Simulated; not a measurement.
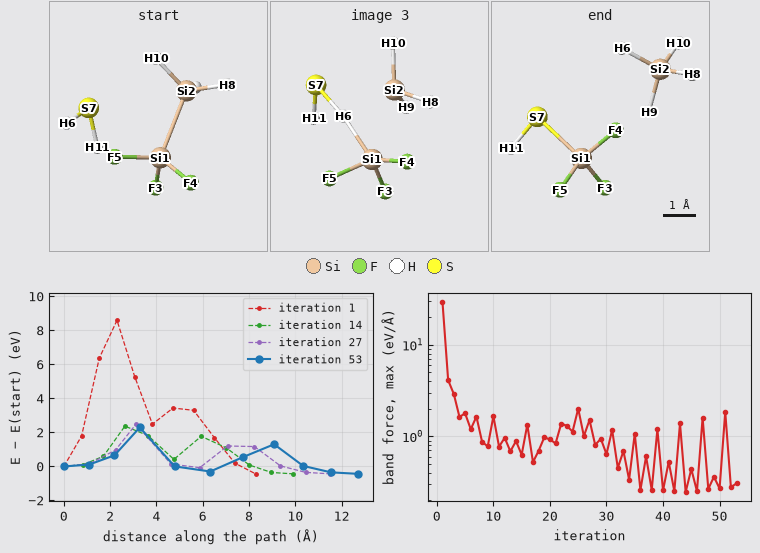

NEB run on Si₂H₅SF₃, made up of Si2H3F3 and H₂S. Images are numbered from 0 (start) to 10 (end). The plot follows the band through its iterations. The picture is a ball-and-stick view, seen from a free direction.

These are results of RKS PBE-D4/6-31G* in the program, not measurements. Settings: 9 movable images; climbing image; force threshold 0.03 eV/Å; iteration limit 53; optimiser L-BFGS; starting path through a guess of the saddle point.

> Judge this run.

The result isn't final. The band hadn't converged when the run stopped after 53 iterations. The largest component of the band force went from 29 to 0.31 eV/Å. The barrier read from it is provisional: over the last two iterations the highest image moved from 2.35 eV to 2.30 eV. The first iteration put the highest image at 8.60 eV. Forward barrier 2.30 eV, backward barrier 2.73 eV, with image 3 at the top; the reaction energy is −0.43 eV. The profile has 2 maxima (images 3, 7) with a dip at image 5 (−0.30 eV), which on an unconverged band is provisional.

Limits of the set-up: the start holds two separate molecules, 2.7 Å apart at their closest, whose relative position is a soft coordinate.

Time and hardware: the PBE-D4/6-31G* path search behind this (11 atoms in its input) lasted 17 min of wall time on 2 threads of Arm Neoverse V2, with a peak memory of 0.16 GiB. Launch command: `dft run input.yaml --threads 2 --pin off --max-ram 3072MiB --backend cpu --events-out ev --progress --plain --runs-dir out`. The host was shared, and the program was a development build.
